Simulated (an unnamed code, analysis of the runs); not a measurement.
# Scatterers in a linear Si chain, part 3 of 4

Aim: how strongly do single defects scatter electrons in this chain?

unnamed code; DFT PBE, plane waves, PAW; relaxation of a chain's period (the session's first sound run).

So far. Step 3 (The wire at its relaxed period): At the computed energy nearest the Fermi level there are 3 channels a spin, and the thermal average gives 3.00 G₀. Step 4 (Relaxation of the scattering region, 15 atoms): The largest force component on a free atom ends at 0.020 eV/Å, under the limit of 0.03. Ba ends nearest to Si at 3.18 Å and Si at 3.19 Å.

### 5. The open system

This step: DFT PBE, plane waves, PAW; transmission of a junction in a chain (unnamed code).

The cell is now read as a scatterer between two semi-infinite leads, named by two sites one period apart. The scattering states in its self-consistent potential are matched to the leads' states at each energy. One point across is taken, as for a wire in vacuum.

Contents of input.yaml:

```yaml
crystal:
  lattice:
    - [7.5, 0.0, 0.0]
    - [0.0, 7.5, 0.0]
    - [0.0, 0.0, 35.2373665501]
  atoms:
    - { symbol: Si, position: [0.5, 0.5, 1.0e-10] }
    - { symbol: Si, position: [0.5, 0.5, 0.0631249721] }
    - { symbol: Si, position: [0.5, 0.5, 0.1262499436] }
    - { symbol: Si, position: [0.5, 0.5, 0.1893749151] }
    - { symbol: Si, position: [0.5, 0.5, 0.251718103] }
    - { symbol: Si, position: [0.5, 0.5, 0.3154680742] }
    - { symbol: Si, position: [0.5, 0.5, 0.3767331798] }
    - { symbol: Ba, position: [0.5, 0.5, 0.4672692541] }
    - { symbol: Si, position: [0.5, 0.5, 0.5576544956] }
    - { symbol: Si, position: [0.5, 0.5, 0.6189072527] }
    - { symbol: Si, position: [0.5, 0.5, 0.6828567962] }
    - { symbol: Si, position: [0.5, 0.5, 0.7453531925] }
    - { symbol: Si, position: [0.5, 0.5, 0.8106250846] }
    - { symbol: Si, position: [0.5, 0.5, 0.8737500561] }
    - { symbol: Si, position: [0.5, 0.5, 0.9368750281] }
kpoints:
  mp_grid: { grid: [1, 1, 4] }
scf:
  occupations: { method: fermi_dirac, width: 0.05 }
hamiltonian:
  xc: pbe
output:
  transmission:
    e_range: [-2, 2]
    de: 0.035
    kmesh: [1, 1]
    reduced_basis: true
    leads: [[14, 0]]
  dos: { projected: true, e_range: [-4, 3] }
  write_potential: true
  write_density: true
  volumetric_format: npy
  elf: true
```

Command:

```sh
dft run input.yaml --threads 4 --pin off --max-ram 8192MiB --backend cpu --events-out ev --progress --plain --runs-dir out
```

Numbers of over 12 decimals in the logs are rounded to 6 here.

Log:

```text
[...]
Crystal: 15 atoms, lattice volume = 1982.102 Å³
Basis set: ecut = 420 eV, 38789 PW (Γ)
Bands: 48, of which v1, the nominal top of the filled ones, is band 33 counted from 1 (32 counted from 0)
Symmetry: 8 space group operations
[...]
k-points: 3 of 4 (time reversal used)
[...]
SCF iter   1: F=—  HF=-14822.783027 eV  |F-HF|=—  |Δ(HF+E_count)|=         —  Δρ=3.93e-3  dr2=2.64e0  ethr=1.77e-3  ⟨swp⟩=15.0  Hψ=950  notcnv=0  defer=1
[...]
SCF iter  12: F=-14822.682596 eV  HF=-14822.682596 eV  |F-HF|=4.84e-8  |Δ(HF+E_count)|=   6.46e-9  Δρ=7.94e-7  dr2=6.03e-8  ethr=1.52e-10  ⟨swp⟩=12.7  Hψ=402  notcnv=0
SCF 1 converged in 12 iterations: F = -14822.682596 eV  dr2 = 6.03e-8
[...]
transmission: 44 of 264 steps passed
transmission: 88 of 264 steps passed
[...]
transmission: 264 of 264 steps passed
WARN: The output density's exchange-correlation potential varies sharply where the density is thin. Do not read a vacuum level from v_tot or v_xc, or from such a field of the output density. On a cell that repeats whose density bears no net charge and no dipole along the vacuum's axis use v_es (v_loc + v_h of the components); under efield.dipole_correction with no amplitude use v_es + v_field, which holds any externa [...]
SCF converged after 12 iterations
Free energy (F): -14822.682596 eV
[...]
Internal energy: -14822.514232 eV  (E = F + TS)
E sigma→0 (E₀):  -14822.598414 eV
Entropy (-TS):   -0.168364 eV (-11.224 meV/atom)
Fermi energy:    -2.712553 eV
[...]
--- Band table (eV) ---
  k-point 0: bands = [... 29 lower, -3.3007, -3.0641, -3.0641, -2.7714, -2.6046, -2.6046, -2.3923, -2.2910, ... 11 higher]
  k-point 1: bands = [... 29 lower, -3.3306, -3.0212, -3.0212, -2.6847, -2.6655, -2.6655, -2.4028, -2.2110, ... 11 higher]
  k-point 2: bands = [... 29 lower, -3.3580, -2.9744, -2.9744, -2.7244, -2.7244, -2.5832, -2.4271, -2.1147, ... 11 higher]
--- Transmission ---
  basis      : 497 plane waves across, 44 finite elements along
  points     : 1, standing for a mesh of 1 x 1
[...]
crystal 0  : Si1, at the sites [14, 0], period 2.2244 Å, over 15.57 Å; its Hamiltonian steps by up to 28.8 meV: too much for a lead, lay more layers or, if its atoms are ordered, name the step of that order
[...]
filled         : 37.3 meV over the level at which it is neutral
    channels       : 3.000000e0 a spin
[...]
junction   : crystal 0 to crystal 0, 0.41 to 33.43 Å
    transmission   : 5.060687e-1 a spin
    error estimate : 2.323661e-4 a spin from the reduction of the transverse basis, at the most 7.965146e-4 at 1.955000 eV
    conductance    : 6.9935e13 S/m² at 300 K (6.9948e13 on every other energy)
    error estimate : 0.0 % from the energy spacing and 0.0 % from band edges of the leads and from resonances (wavevectors taken as independent; lower de), 0.0 % from the reduction of the transverse basis, 1.1 % from the steps of its leads' Hamiltonians or their offsets (lay more layers), 0.6 % from the distance to neutral
    resistance     : 1.1879e-2 Ω µm² beyond half of each lead's own
```

Run time: 33 s. Hardware: 4 threads of Intel Xeon Platinum 8375C at 2.90GHz (Ice Lake), shared host; peak memory 1.8 GiB; 2 min of CPU time.

Numbers from this step:

```yaml
energy_at_zero_smearing: -14822.5984 eV
transmission_at_the_energy_nearest_the_fermi_level_one_spin: 0.5061
step_of_the_lead_s_hamiltonian: 28.8 meV
conductance_of_the_junction: 0.5077 G₀
```

Transmission, one spin against energy, zero at the Fermi level:

| energy (eV) | transmission, one spin |
| --- | --- |
| -2.0000 | 0 |
| -1.7550 | 0 |
| -1.5100 | 0 |
| -1.2650 | 0.0367 |
| -0.9850 | 0.0897 |
| -0.7400 | 0.178 |
| -0.4950 | 0.306 |
| -0.2500 | 0.466 |
| -0.0050 | 0.506 |
| 0.2400 | 0.716 |
| 0.4850 | 0.612 |
| 0.7650 | 1.11 |
| 1.0100 | 1.59 |
| 1.2550 | 1.80 |
| 1.5000 | 1.88 |
| 1.7450 | 1.97 |

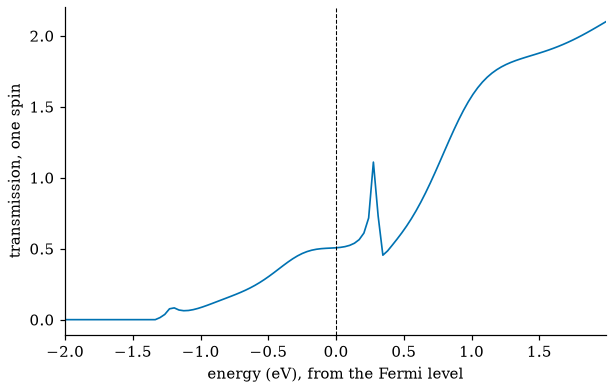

Transmission, one spin against energy.

Open channels of the lead, one spin against energy, zero at the Fermi level:

| energy (eV) | open channels of the lead, one spin |
| --- | --- |
| -1.405 | 0 |
| -1.195 | 2 |
| -0.985 | 3 |
| -0.810 | 3 |
| -0.600 | 3 |
| -0.390 | 3 |
| -0.215 | 3 |
| -0.005 | 3 |
| 0.205 | 3 |
| 0.415 | 3 |
| 0.590 | 3 |
| 0.800 | 3 |
| 1.010 | 3 |
| 1.185 | 3 |
| 1.395 | 3 |
| 1.605 | 3 |
| 1.815 | 3 |

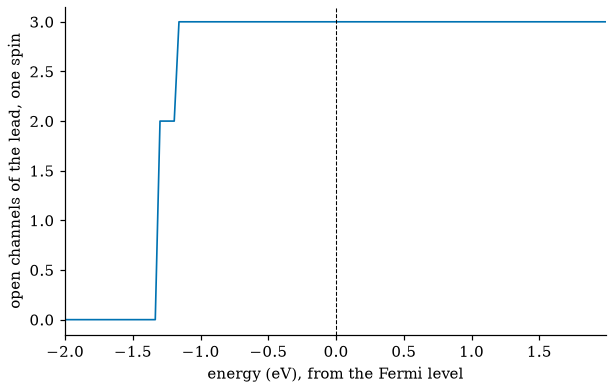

Open channels of the lead, one spin against energy.

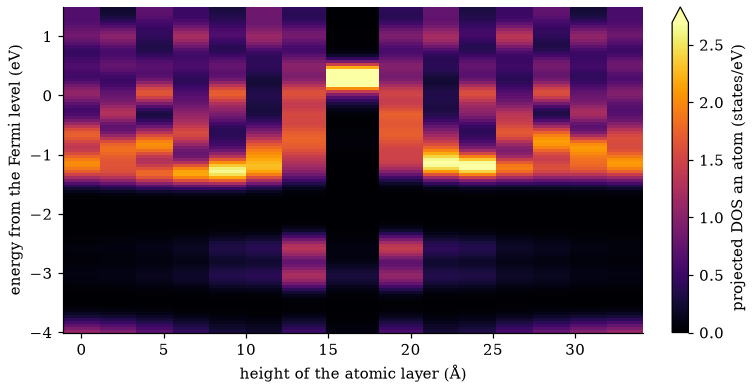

Projected DOS an atom over height of the atomic layer and energy from the Fermi level. Layers: Si Si Si Si Si Si Si Ba Si Si Si Si Si Si Si (hydrogen named only where alone); broadened by a Gaussian of 0.15 eV, since few k-points sample the long cell.

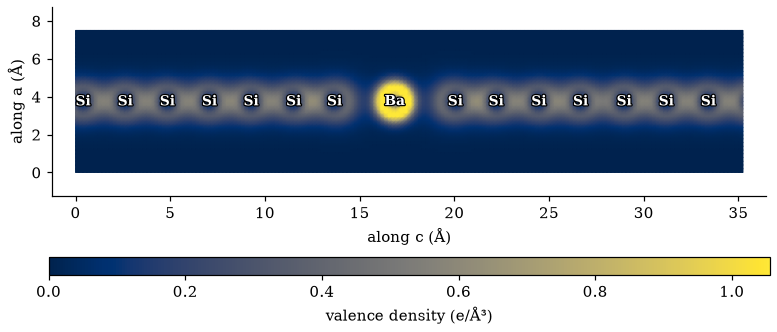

Valence density in the ca plane at fractional y = 0.500, with atoms of Si and Ba within 0.2 Å of it. It is the smooth field of the valence electrons, not physical close to the nuclei.

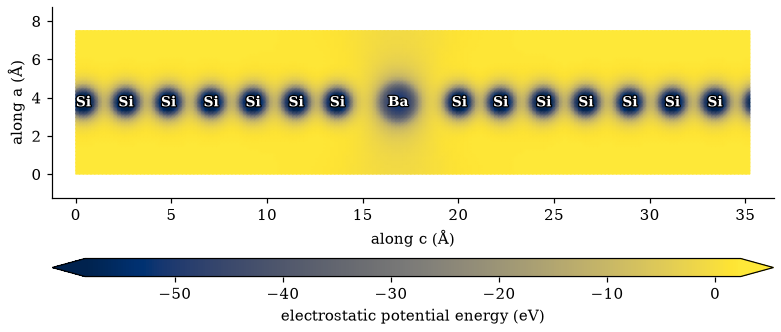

Electrostatic potential energy in the ca plane at fractional y = 0.500, with atoms of Si and Ba within 0.2 Å of it. With pseudopotentials it is smooth inside the atoms' cores, unlike the true potential.

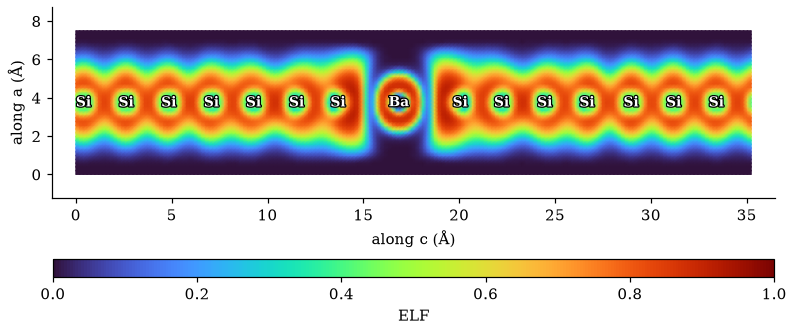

ELF in the ca plane at fractional y = 0.500, with atoms of Si and Ba within 0.2 Å of it. It is the smooth field of the valence electrons, not physical close to the nuclei.

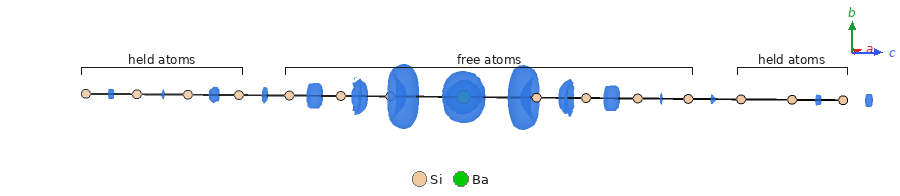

Surface of ELF = 0.83.

By hand: the program gives 6.9935 × 10^13 S/m² over the cell's cross-section of 56.25 Å² = 5.625 × 10^-19 m², so one cell conducts 3.934 × 10^-5 S. Divided by G0 = 2e²/h = 7.748 × 10^-5 S this is 0.508 G0, a resistance of 25.4 kΩ.

The conductance is 0.508 G₀, with 3 channels a spin open in the lead. The lead's Hamiltonian steps by 28.8 meV, which the program calls too much for a lead.

### 6. Conductance and thermopower from T(E)

This step: Landauer integrals over the computed T(E), interpolated linearly between its energies (analysis of the runs above).

Conductance and thermopower are moments of T(E) over the thermal window; sliding the window along E stands for a gate that leaves T(E) rigid.

Numbers from this step:

| Property | Result |
| --- | --- |
| conductance at 300 K, interpolated from T(E) | 0.5078 G₀ |
| thermopower at 300 K | -1.689 μV/K |
| Lorenz number over L0 | 1.010 |

T(E) held rigid; rough near sharp steps of T(E). The conductance at 300 K by shift of the leads' level:

| shift of the leads' level (eV) | conductance at 300 K (G₀) |
| --- | --- |
| -1.2 | 0.0687 |
| -1.0 | 0.0866 |
| -0.8 | 0.156 |
| -0.6 | 0.243 |
| -0.4 | 0.374 |
| -0.2 | 0.481 |
| 0.0 | 0.508 |
| 0.2 | 0.647 |
| 0.4 | 0.535 |
| 0.6 | 0.788 |
| 0.8 | 1.19 |
| 1.0 | 1.57 |
| 1.2 | 1.77 |
| 1.4 | 1.85 |
| 1.6 | 1.91 |

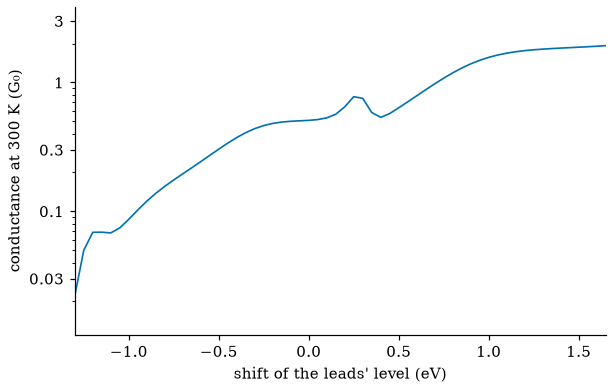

Conductance at 300 K, plotted against shift of the leads' level.

T(E) held rigid; rough near sharp steps of T(E). The thermopower at 300 K by shift of the leads' level:

| shift of the leads' level (eV) | thermopower at 300 K (μV/K) |
| --- | --- |
| -1.25 | -71.9 |
| -1.00 | -23.7 |
| -0.75 | -16.4 |
| -0.50 | -16.0 |
| -0.25 | -6.78 |
| 0.00 | -1.69 |
| 0.25 | -13.3 |
| 0.50 | -15.2 |
| 0.75 | -14.3 |
| 1.00 | -6.89 |
| 1.25 | -1.97 |
| 1.50 | -1.20 |

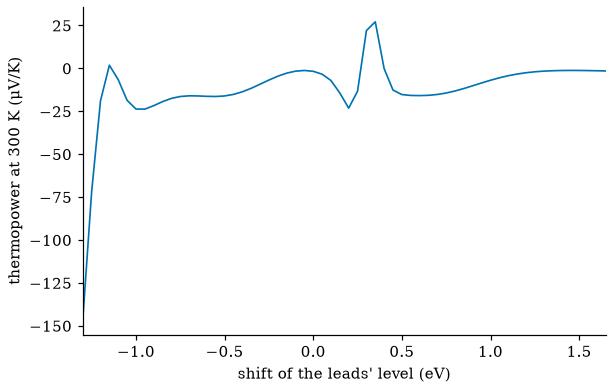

Thermopower at 300 K against shift of the leads' level.

The two levels move by half the bias each and T(E) is held rigid. Table of current from the zero-bias T(E) by bias:

| bias (V) | current from the zero-bias T(E) (μA) |
| --- | --- |
| 0.000 | 0 |
| 0.100 | 3.94 |
| 0.200 | 7.91 |
| 0.300 | 11.9 |
| 0.400 | 16.2 |
| 0.500 | 20.8 |
| 0.600 | 25.5 |
| 0.700 | 29.8 |
| 0.800 | 33.4 |
| 0.900 | 36.9 |
| 1.000 | 40.5 |
| 1.100 | 44.2 |
| 1.200 | 48.1 |
| 1.300 | 52.2 |
| 1.400 | 56.6 |
| 1.500 | 61.3 |
| 1.600 | 66.3 |
| 1.700 | 71.7 |
| 1.800 | 77.4 |
| 1.900 | 83.4 |
| 2.000 | 89.7 |

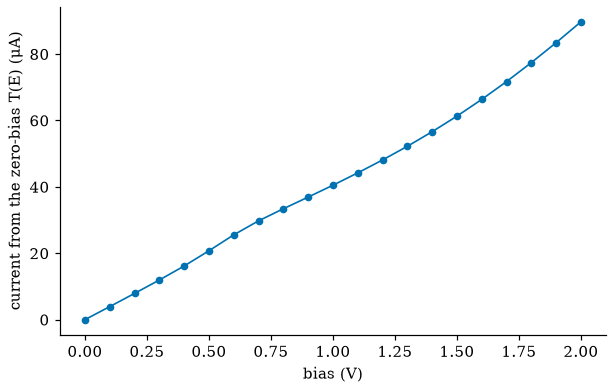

Current from the zero-bias T(E), plotted against bias.

By hand, Mott's formula: S = −(π²k²T/3e) d ln T/dE, and π²k²T/3e = 7.33 μV/K × eV at 300 K. The computed T is 0.503 at -0.075 eV and 0.514 at +0.065 eV, so d ln T/dE ≈ 0.165 per eV and S ≈ -1.21 μV/K, against -1.69 from the integrals.

The thermopower is -1.69 μV/K. The Lorenz ratio is 1.01, where the Wiedemann-Franz law gives 1. Moving the level by up to 0.1 eV either way gives -7.1 to -1.2 μV/K.

(Continued in part 4 of 4.)

[Logs are printed without paths, hosts, clocks, repeated set-up lines and the standing remarks that a program may print on its own settings, such as how far it seeks lower states.]

[Hosts, paths, dates, database ids (printed as entryN), source tags and the programs' standing remarks are cut or masked in the printed files.]
